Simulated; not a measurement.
# Single-point calculation, with input and output: TiCl2

TiCl2 (Fm-3m, 6 atoms in the cell), computed with DFT PBEsol+U, scalar-relativistic, plane waves, PAW, Ueff = 6 eV on Ti d, spin-polarised.

The structure was built on a prototype by a generator; it need not be a known phase. It belongs to a series of runs on one base structure; here: antiferromagnetic, doubled cell, propagation vector (0, 0, 1/2). Figures and captions count atoms from 1; the log counts them from 0 in places.

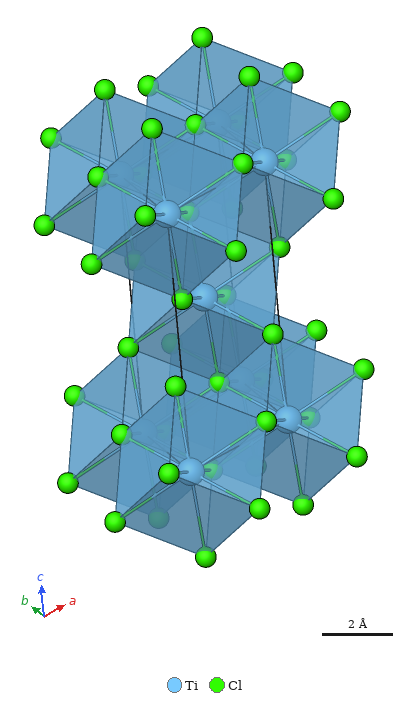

*The structure as given in the input (polyhedral view of the reduced cell, seen slightly off an axis; polyhedra are completed across the faces of the cell). An atom can appear more than once, as a periodic image.*

### Key numbers

| quantity | value |
| --- | --- |
| outcome | converged |
| space group (tolerance 0.01 Å) | Fm-3m (225) |
| electrons treated | 52 |
| free energy | −9194.0163 eV |
| Fermi energy | 9.355 eV |
| gap on the k-point mesh | 5.10 eV |
| net moment of the cell | 0.00 μB |
| integrated absolute moment | 4.12 μB |
| pressure | 8.85 GPa |
| largest force (length of the vector) | 0.011 eV/Å |
| hardware | 1 thread of Arm Neoverse V2, 128 GiB of memory available, shared host |
| wall time | 2 min |
| peak memory | 1.5 GiB |

The electronic state found may not be the lowest one. The program warns: another magnetic order may lie lower. The cell is under a pressure of 8.8 GPa at this level, so it is not at its equilibrium volume.

### Input file
```yaml
crystal:
  lattice:
    - [0.0, 3.0585208701, 3.0585208701]
    - [3.0585208701, 0.0, 3.0585208701]
    - [6.1170417403, 6.1170417403, 0.0]
  atoms:
    - { symbol: Ti, position: [0.0, 1.0, 1.0], spin: 1.0 }
    - { symbol: Cl, position: [0.25, 0.25, 0.125] }
    - { symbol: Cl, position: [0.75, 0.75, 0.375] }
    - { symbol: Ti, position: [0.0, 1.0, 0.5], spin: -1.0 }
    - { symbol: Cl, position: [0.25, 0.25, 0.625] }
    - { symbol: Cl, position: [0.75, 0.75, 0.875] }
basis:
  ecutwfc: 420
kpoints:
  mp_grid: { grid: [8, 8, 4] }
hamiltonian:
  xc: pbesol
  hubbard: { sites: [{ species: Ti, l: d, u_eff: 6.0 }] }
scf:
  occupations: { method: gaussian, width: 0.05 }
output:
  forces: true
  stress: true
  eigenvalues: true
  populations: true
magnetization:
  spin_polarized: true
```

Launch command:
```bash
dft run input.yaml --threads 1 --pin off --max-ram 2560MiB --backend cpu --events-out ev --progress --plain --runs-dir out
```

### Log
```
Ti: projections on atomic orbitals take those of the free atom [Ne] 3s2 3p6 3d2 4s2, of charge +0.00 (hamiltonian.pseudopotentials.projection_atoms); the dataset's partial waves leave at most 4.1e-7 of an orbital's norm unspanned inside its sphere
Cl: projections on atomic orbitals take those of the free atom [Ne] 3s2 3p5, of charge +0.00 (hamiltonian.pseudopotentials.projection_atoms); the dataset's partial waves leave at most 2.1e-7 of an orbital's norm unspanned inside its sphere
Engine: dft, aarch64-unknown-linux-gnu
Pseudopotentials: kind: paw
Pseudopotential: Ti, paw, valence charge 12, recommended cutoff 420 eV (normal), Ti.paw
Pseudopotential: Cl, paw, valence charge 7, recommended cutoff 420 eV (normal), Cl.paw
Functional definition: PBEsol
  exchange = pbesol_x
  correlation = pbesol_c
Crystal: 6 atoms, lattice volume = 114.444 Å³
Basis set: ecut = 420 eV, 2243 PW (Γ), exchange–correlation on 60×60×120 points (8 copies of the dense FFT grid, shifted against one another)
Bands: 33, of which v1, the nominal top of the filled ones, is band 26 counted from 1 (25 counted from 0)
Symmetry: 12 space group operations
Space group: R-3m (ITA 166), of the structure as read, at distance tolerance 4.9e-5 Å
Magnetic group: BNS 166.102 (UNI 1332), of the structure as read, at distance tolerance 4.9e-5 Å
k-points: 35 of 256
Non-local potential: Ti, projectors of the file, l = 0: 3, l = 1: 2, l = 2: 3, l = 3: 1
Non-local potential: Cl, projectors of the file, l = 0: 2, l = 1: 2, l = 2: 2
PAW form: soft (Blöchl's): semilocal exchange-correlation on the pseudo side does not see the compensation charge
PAW frozen core: Ti, regenerated for the run's functional, and the local potential with it (the file was generated under x = pbe(κ = 0.804, μ = 0.2195149727645171), c = pbe(β = 0.06672455060314922))
PAW frozen core: Cl, regenerated for the run's functional, and the local potential with it (the file was generated under x = pbe(κ = 0.804, μ = 0.2195149727645171), c = pbe(β = 0.06672455060314922))
PAW one-centre angular grid: Ti, 590 points (default); XC on 64 Gauss nodes
PAW one-centre angular grid: Cl, 110 points (default); XC on 64 Gauss nodes
Initial density: superposition of atomic densities (chi_scale 0.1, normalization cell, long waves kept (reshape's long-wave potential 0.00 eV rms))
Starting moments: Σ|m| = 2 μB on 2 of 6 sites
Starting magnetic order: antiferromagnet; a translation exchanges its spin sublattices: spin-degenerate at every k-point
Initial wavefunctions: pseudopotential atomic-orbital guess
Functional: x = pbesol(κ = 0.804, μ = 0.12345679012345678), c = pbesol(β = 0.046)
SCF iter   1: F=—  HF=-9190.837460 eV  |F-HF|=—  |Δ(HF+E_count)|=         —  Δρ=7.19e-2 (↑7.19e-2 ↓7.19e-2)  dr2=2.12e1  dr2_m=2.21e0  M=0.000 μB ∫|m|=4.922 μB  β_m=1.00  ethr=3.10e-3  ⟨swp⟩=6.3  Hψ=4718  notcnv=0
preconditioner: auto → Resta (q_TF=auto, 2.392 Å⁻¹)  ε∞=9.3  [insulator: Δε(μ)=0.366 eV  Ē_g=7.218 eV  σ=0.050 eV  W_gap=1.00  n_scr=28 (ndim 8)  ℏωp=20.8 eV  f_vac=0.008  D(μ)=0.00/eV (n_scr^D=0)  ε∞_Penn≈9.3]
spin=Collinear: Resta preconditioning applied to the charge; magnetization (m = ρ↑ − ρ↓) channel mixes plain (no charge-response kernel on spin).
SCF iter   2: F=—  HF=-9190.574582 eV  |F-HF|=—  |Δ(HF+E_count)|=   2.63e-1  Δρ=2.42e-2 (↑2.42e-2 ↓2.42e-2)  dr2=2.63e0  dr2_m=9.35e-2  M=0.000 μB ∫|m|=4.570 μB  β_m=0.30  ethr=3.10e-3  ⟨swp⟩=3.2  Hψ=2709  notcnv=0  defer=67
SCF iter   3: F=—  HF=-9191.944210 eV  |F-HF|=—  |Δ(HF+E_count)|=    1.37e0  Δρ=1.57e-2 (↑1.57e-2 ↓1.57e-2)  dr2=4.66e-1  dr2_m=1.08e-1  M=0.000 μB ∫|m|=4.347 μB  β_m=0.30  ethr=3.10e-3  ⟨swp⟩=3.7  Hψ=1908  notcnv=0  defer=70
SCF iter   4: F=—  HF=-9192.931379 eV  |F-HF|=—  |Δ(HF+E_count)|=   9.87e-1  Δρ=1.14e-2 (↑1.14e-2 ↓1.14e-2)  dr2=1.84e-1  dr2_m=9.87e-2  M=0.000 μB ∫|m|=4.197 μB  β_m=0.30  ethr=8.97e-4  ⟨swp⟩=3.9  Hψ=2367  notcnv=0  defer=86
SCF iter   5: F=—  HF=-9193.437928 eV  |F-HF|=—  |Δ(HF+E_count)|=   5.07e-1  Δρ=6.39e-3 (↑6.39e-3 ↓6.39e-3)  dr2=3.14e-2  dr2_m=3.71e-2  M=0.000 μB ∫|m|=4.203 μB  β_m=1.00  ethr=3.53e-4  ⟨swp⟩=3.9  Hψ=2057  notcnv=0  defer=88
SCF iter   6: F=—  HF=-9193.737846 eV  |F-HF|=—  |Δ(HF+E_count)|=   3.00e-1  Δρ=1.71e-3 (↑1.71e-3 ↓1.71e-3)  dr2=8.45e-3  dr2_m=4.32e-4  M=0.000 μB ∫|m|=4.200 μB  β_m=1.00  ethr=6.04e-5  ⟨swp⟩=3.0  Hψ=2526  notcnv=0  defer=81
SCF iter   7: F=—  HF=-9193.872629 eV  |F-HF|=—  |Δ(HF+E_count)|=   1.35e-1  Δρ=7.15e-4 (↑7.15e-4 ↓7.15e-4)  dr2=2.03e-3  dr2_m=5.03e-5  M=0.000 μB ∫|m|=4.180 μB  β_m=0.30  ethr=1.63e-5  ⟨swp⟩=2.1  Hψ=2153  notcnv=0  defer=81
SCF iter   8: F=—  HF=-9193.942377 eV  |F-HF|=—  |Δ(HF+E_count)|=   6.97e-2  Δρ=4.30e-4 (↑4.30e-4 ↓4.30e-4)  dr2=4.02e-4  dr2_m=8.37e-5  M=0.000 μB ∫|m|=4.165 μB  β_m=0.30  ethr=3.90e-6  ⟨swp⟩=2.1  Hψ=2441  notcnv=0  defer=81
SCF iter   9: F=—  HF=-9193.978270 eV  |F-HF|=—  |Δ(HF+E_count)|=   3.59e-2  Δρ=3.35e-4 (↑3.35e-4 ↓3.35e-4)  dr2=2.87e-4  dr2_m=6.57e-5  M=0.000 μB ∫|m|=4.157 μB  β_m=0.30  ethr=7.73e-7  ⟨swp⟩=2.0  Hψ=1813  notcnv=0  defer=81
SCF iter  10: F=—  HF=-9193.996678 eV  |F-HF|=—  |Δ(HF+E_count)|=   1.84e-2  Δρ=2.68e-4 (↑2.68e-4 ↓2.68e-4)  dr2=1.01e-4  dr2_m=5.71e-5  M=0.000 μB ∫|m|=4.151 μB  β_m=0.30  ethr=5.52e-7  ⟨swp⟩=2.0  Hψ=1903  notcnv=0  defer=81
Mixer restart at iter 10: flushing history
spin-set hold released at iteration 10 (site moments contracting): the magnetisation degrees of freedom join the quasi-Newton model from the next iteration; the mixer history was flushed
SCF iter  11: F=—  HF=-9194.006164 eV  |F-HF|=—  |Δ(HF+E_count)|=   9.49e-3  Δρ=2.51e-4 (↑2.51e-4 ↓2.51e-4)  dr2=1.16e-4  dr2_m=4.56e-5  M=0.000 μB ∫|m|=4.146 μB  β_m=0.65  ethr=1.94e-7  ⟨swp⟩=2.0  Hψ=1728  notcnv=0  defer=81
SCF iter  12: F=—  HF=-9194.016282 eV  |F-HF|=—  |Δ(HF+E_count)|=   1.01e-2  Δρ=1.10e-4 (↑1.10e-4 ↓1.10e-4)  dr2=2.65e-5  dr2_m=6.75e-6  M=0.000 μB ∫|m|=4.130 μB  β_m=0.82  ethr=1.94e-7  ⟨swp⟩=3.0  Hψ=2371  notcnv=0  defer=81
SCF iter  13: F=—  HF=-9194.016310 eV  |F-HF|=—  |Δ(HF+E_count)|=   2.78e-5  Δρ=4.68e-5 (↑4.68e-5 ↓4.68e-5)  dr2=3.44e-6  dr2_m=1.16e-6  M=0.000 μB ∫|m|=4.128 μB  β_m=0.91  ethr=5.11e-8  ⟨swp⟩=2.1  Hψ=1883  notcnv=0  defer=81
SCF iter  14: F=—  HF=-9194.016326 eV  |F-HF|=—  |Δ(HF+E_count)|=   1.57e-5  Δρ=2.69e-5 (↑2.69e-5 ↓2.69e-5)  dr2=7.97e-7  dr2_m=3.86e-7  M=0.000 μB ∫|m|=4.127 μB  β_m=0.96  ethr=6.61e-9  ⟨swp⟩=2.0  Hψ=1952  notcnv=0  defer=81
SCF iter  15: F=—  HF=-9194.016338 eV  |F-HF|=—  |Δ(HF+E_count)|=   1.20e-5  Δρ=1.58e-5 (↑1.58e-5 ↓1.58e-5)  dr2=4.32e-7  dr2_m=8.82e-8  M=0.000 μB ∫|m|=4.127 μB  β_m=0.98  ethr=1.53e-9  ⟨swp⟩=3.0  Hψ=2244  notcnv=0  defer=81
SCF iter  16: F=—  HF=-9194.016339 eV  |F-HF|=—  |Δ(HF+E_count)|=   1.42e-6  Δρ=6.01e-6 (↑6.01e-6 ↓6.01e-6)  dr2=1.05e-7  dr2_m=9.23e-9  M=0.000 μB ∫|m|=4.127 μB  β_m=0.90  ethr=8.31e-10  ⟨swp⟩=2.5  Hψ=2046  notcnv=0  defer=81
SCF iter  17: F=-9194.016339 eV  HF=-9194.016339 eV  |F-HF|=3.13e-9  |Δ(HF+E_count)|=   1.97e-8  Δρ=9.86e-7 (↑9.86e-7 ↓9.86e-7)  dr2=2.98e-9  dr2_m=1.17e-10  M=0.000 μB ∫|m|=4.127 μB  ethr=1.92e-10  ⟨swp⟩=12.0  Hψ=5427  notcnv=0
SCF 1 converged in 17 iterations: F = -9194.016339 eV  dr2 = 2.98e-9
  greatest PAW one-centre occupation: 0.999 electrons in one spin orbital (limit 2), on the Ti atom at site 3 (counted from 0), in its partial waves of l = 0
Symmetry: 4 space group operations
k-points: 78 of 256
Initial density: read from a saved state, or passed on in memory by an earlier SCF of this step, an earlier step, the calling program or the single point that the run made first
Starting moments: Σ|m| = 2 μB on 2 of 6 sites; this step starts from the density that it was given
Initial wavefunctions: those read from a saved state, or passed on in memory by an earlier step or the calling program
the translation (0, 0, 0.5) carries every atom to within crystal.symmetry.tolerance of an atom of its element with the starting moment reversed, but both spin channels are solved: the run starts from a saved state that isn't shown to keep it, or this solve from the single point that its walk made first
iter 1 solved again at ethr=5.74e-12 eV; its pass at ethr=1.92e-6 eV (dr2=2.98e-9 eV) is discarded
SCF iter   1: F=—  HF=-9194.016339 eV  |F-HF|=—  |Δ(HF+E_count)|=         —  Δρ=9.86e-7 (↑9.86e-7 ↓9.86e-7)  dr2=2.98e-9  dr2_m=1.17e-10  M=0.000 μB ∫|m|=4.127 μB  ethr=5.74e-12  ⟨swp⟩=1.0  Hψ=26332  notcnv=0
preconditioner: auto → Resta (q_TF=auto, 2.392 Å⁻¹)  ε∞=4.7  [insulator: Δε(μ)=5.101 eV  Ē_g=10.882 eV  σ=0.050 eV  W_gap=1.00  n_scr=28 (ndim 8)  ℏωp=20.8 eV  f_vac=0.044  D(μ)=0.00/eV (n_scr^D=0)  ε∞_Penn≈4.7]
spin=Collinear: Resta preconditioning applied to the charge; magnetization (m = ρ↑ − ρ↓) channel mixes plain (no charge-response kernel on spin).
SCF iter   2: F=—  HF=-9194.010535 eV  |F-HF|=—  |Δ(HF+E_count)|=   5.80e-3  Δρ=2.61e-4 (↑2.61e-4 ↓2.61e-4)  dr2=6.68e-5  dr2_m=1.45e-5  M=0.000 μB ∫|m|=4.126 μB  ethr=1.92e-6  ⟨swp⟩=1.0  Hψ=24258  notcnv=0
SCF iter   3: F=—  HF=-9194.016317 eV  |F-HF|=—  |Δ(HF+E_count)|=   5.78e-3  Δρ=3.56e-5 (↑3.56e-5 ↓3.56e-5)  dr2=5.22e-6  dr2_m=2.75e-7  M=0.000 μB ∫|m|=4.127 μB  ethr=1.61e-6  ⟨swp⟩=1.0  Hψ=11190  notcnv=0
SCF iter   4: F=-9194.016339 eV  HF=-9194.016339 eV  |F-HF|=1.79e-9  |Δ(HF+E_count)|=   2.27e-5  Δρ=7.38e-7 (↑7.38e-7 ↓7.38e-7)  dr2=1.90e-9  dr2_m=1.58e-10  M=0.000 μB ∫|m|=4.127 μB  ethr=1.92e-10  ⟨swp⟩=1.9  Hψ=11264  notcnv=0
SCF 2 converged in 4 iterations: F = -9194.016339 eV  dr2 = 1.90e-9
  greatest PAW one-centre occupation: 0.999 electrons in one spin orbital (limit 2), on the Ti atom at site 0 (counted from 0), in its partial waves of l = 0
WARN: an SCF from ferromagnetic starting moments (-1.74, 0.00, 0.00, -1.74, 0.00, 0.00 Bohr magnetons, atom by atom) was not made, by what the run has read of turns of its moments that order reads lower: the deck asks for what bars it, or types moments that do (magnetization.spin_polarized, in the input reference, names some of the keys), or the run goes by scf.lower_state_search: light, the default, which as a rule tries one only behind a close that has lost an order of both signs, or on which an open d or half-filled 4f shell of a PAW file has lost a moment that was set nearer to Hund's than to what is left; or, under a Hubbard U, one that names an f shell that the input leaves bare beside given moments, or a larger moment for a shell of low spin that is given one. standard, with a start from the atoms, tries one behind each close (in a relaxation, ahead of its steps or at their end). To set out from that order, type those moments (crystal.atoms[].spin; where shells were raised to Hund's moment, beside crystal.symmetry.detect: false) under scf.lower_state_search: light. The bands of the close that named these starting moments, or of the one ahead of a search that led to it (under cold or Methfessel-Paxton smearing those of the Gaussian ahead of it) read a cost of -15.99 meV for the turn to them, carried on from a small turn (-15.99 by the pairs of d shells alone)
SCF converged after 17 iterations
Magnetization: 0.0000 μB (26.0000 up, 26.0000 down)
Absolute magnetization: 4.1236 μB (∫|ρ↑−ρ↓|, with the PAW one-centre terms)
Spin contamination: 2.0086 ħ² per cell (⟨S²⟩ above its minimum at these occupations)
Per-site moments (μB) at R_I (Å): [(1.6127651311418116, 1.092612168250472), (-0.006659933456170873, 1.0926121682504724), (0.006659933456170937, 1.0926121682504724), (-1.6127651311418123, 1.0926121682504724), (0.006659933456170855, 1.0926121682504726), (-0.006659933456170971, 1.092612168250472)]
Free energy (F): -9194.016339 eV
Harris-Foulkes:  -9194.016339 eV  (|F-HF|=3.13e-9)
Internal energy: -9194.016339 eV  (E = F + TS)
E sigma→0 (E₀):  -9194.016339 eV
Fermi energy:    9.354947 eV
--- Per-component energies (eV) ---
  E_band       = -421.627116
  E_kinetic    = 1195.832790
  E_local      = -2923.212183  (includes V_loc(G=0)·N_el)
  E_nonlocal   = 145.029685
  E_hartree    = 1117.761373
  E_xc         = -619.421427
  E_vxc        = -731.352715  (∫ρ·V_xc dr)
  E_hubbard    = 3.287507  (on-site DFT+U / exact-exchange correction)
  E_vhub       = -8.724880  (the Hubbard potential's part of the band-sum identity)
  E_paw        = -4616.327526  (= ΣΔE_a)
  E_vpaw       = -334.723366  (= ΣTr[D̂ρ^β])
  E_aug_tail   = 0.000642  (compensation charges beyond the density's cutoff)
  E_ewald      = -3497.559698
  E_core_change = 0.592497  (= ΣΔE_core)
  E_smearing   = -0.000000  (= −TS)
  E_closure    = -0.000000  (closes the sum)
  Σ components = -9194.016339   (vs F -9194.016339, Δ=0.00e0)
--- Forces (eV/Å), atoms counted from 1 ---
  atom   1  Ti    -0.00000000    -0.00000000     0.00000000
  atom   2  Cl    -0.00646969    -0.00646969     0.00646969
  atom   3  Cl     0.00646969     0.00646969    -0.00646969
  atom   4  Ti     0.00000000     0.00000000     0.00000000
  atom   5  Cl    -0.00646969    -0.00646969     0.00646969
  atom   6  Cl     0.00646969     0.00646969    -0.00646969
  max |Σ_I F_I| component: 1.73e-18 eV/Å
--- Stress (GPa, compression-positive) ---
        8.846724       0.049012      -0.049012
        0.049012       8.846724      -0.049012
       -0.049012      -0.049012       8.846724
  P = ⅓ Tr σ = 8.8467 GPa (88.467 kbar)
--- Band table (eV; the first three rows and the last of 70) ---
  k-point 0 ↑: bands = ["-48.9059", "-47.3298", "-25.3025", "-25.2913", "-25.2913", "-23.7351", "-23.7142", "-23.7142", "-8.5716", "-7.3706", "-7.3378", "-6.1935", "3.1470", "3.1470", "3.1485", "3.6685", "3.6685", "3.6965", "4.0155", "4.2808", "4.2808", "5.8734", "5.8741", "5.8741", "5.8924", "5.8924", "12.0072", "12.2797", "12.5222", "12.5222", "13.3906", "13.3906", "13.5452"]
  k-point 1 ↑: bands = ["-48.9061", "-47.3300", "-25.3024", "-25.2913", "-25.2913", "-23.7352", "-23.7142", "-23.7142", "-8.4785", "-7.8150", "-6.9061", "-6.2830", "3.2028", "3.2028", "3.2390", "3.5654", "3.5654", "3.6158", "4.2573", "4.4005", "4.4005", "5.4630", "5.4630", "5.5393", "6.2341", "6.2341", "12.0854", "12.4681", "12.5938", "12.5938", "12.8797", "13.1268", "13.1268"]
  k-point 2 ↑: bands = ["-48.9062", "-47.3301", "-25.3024", "-25.2913", "-25.2913", "-23.7352", "-23.7142", "-23.7142", "-8.2241", "-8.2004", "-6.5394", "-6.5277", "3.3080", "3.3080", "3.4248", "3.4248", "3.4338", "3.4433", "4.5376", "4.5376", "4.7991", "4.9027", "5.2296", "5.2296", "6.3686", "6.3686", "11.9280", "12.3995", "12.6995", "12.6995", "12.9578", "12.9578", "13.5055"]
  k-point 34 ↓: bands = ["-48.9058", "-47.3296", "-25.3015", "-25.3004", "-25.2979", "-23.7328", "-23.7263", "-23.7220", "-7.3922", "-7.3921", "-7.1537", "-7.1516", "1.9489", "2.0083", "2.1125", "2.5375", "3.9335", "4.0199", "4.2325", "4.2488", "5.7178", "5.7299", "6.0633", "6.2060", "6.3448", "6.3660", "12.0582", "12.0924", "12.2761", "13.0087", "13.1239", "13.2788", "13.3547"]
Occupation matrices written to [file]
--- Löwdin populations: 6 sites ---
  site symbol       q [e]    m [muB]
     0     Ti     11.0094     2.0087
     1     Cl      7.4353    -0.0138
     2     Cl      7.4353     0.0138
     3     Ti     11.0094    -2.0087
     4     Cl      7.4353     0.0138
     5     Cl      7.4353    -0.0138
  spilling = 0.004614 (of n_electrons = 52.000000)
```

### File populations.tsv
```
# site	symbol	l	j	q_up	q_dn
# orbitals = lowdin
# n_electrons = 52.000000
# spilling = 0.004614
# projection_atom_Ti: [Ne] 3s2 3p6 3d2 4s2
# projection_atom_Cl: [Ne] 3s2 3p5
0	Ti	0_3S	-	0.991955	0.992338
0	Ti	0_4S	-	0.249773	0.227209
0	Ti	1_3P	-	2.999342	2.999241
0	Ti	2_3D	-	2.267970	0.281588
1	Cl	0_3S	-	0.943108	0.943600
1	Cl	1_3P	-	2.767645	2.780952
2	Cl	0_3S	-	0.943600	0.943108
2	Cl	1_3P	-	2.780952	2.767645
3	Ti	0_3S	-	0.992338	0.991955
3	Ti	0_4S	-	0.227209	0.249773
3	Ti	1_3P	-	2.999241	2.999342
3	Ti	2_3D	-	0.281588	2.267970
4	Cl	0_3S	-	0.943600	0.943108
4	Cl	1_3P	-	2.780952	2.767645
5	Cl	0_3S	-	0.943108	0.943600
5	Cl	1_3P	-	2.767645	2.780952
```

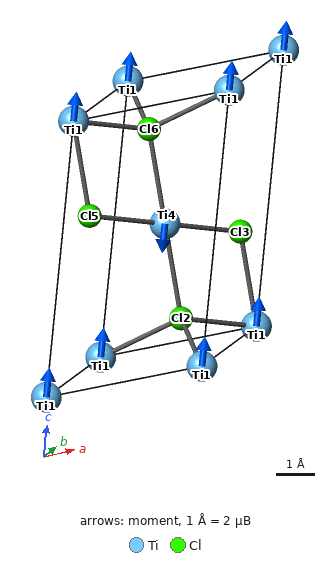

*Magnetic moments of the sites as blue arrows (ball-and-stick view of the reduced cell, seen slightly off an axis; atoms are numbered from 1 in the order of the input); small moments hardly show. The run is collinear, so the axis drawn is arbitrary.*

Site moments: Ti4 (−1.61 μB); Ti1 (1.61 μB). They are counted near the atoms and needn't add up to the moment of the cell.

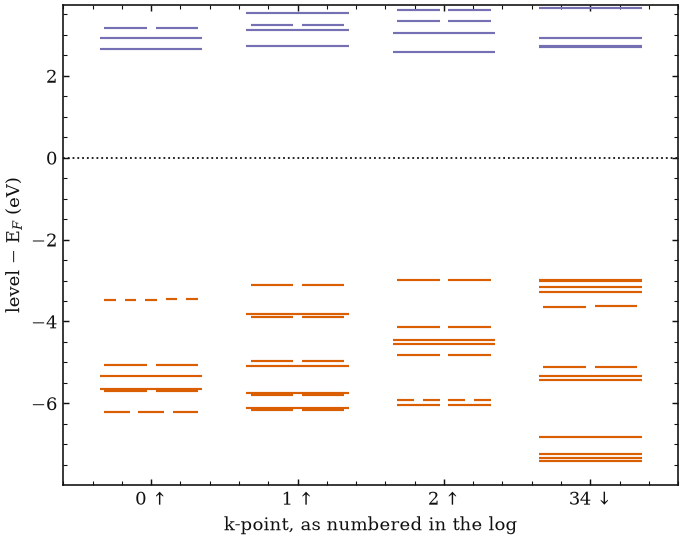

*Kohn–Sham levels near the Fermi level (dotted) at the few k-points that the log prints; levels within 0.02 eV of each other stand side by side.*

Among these points the highest filled and lowest empty levels are 5.56 eV apart; the gap on the full mesh, 5.10 eV, has an edge at a point that isn't printed.
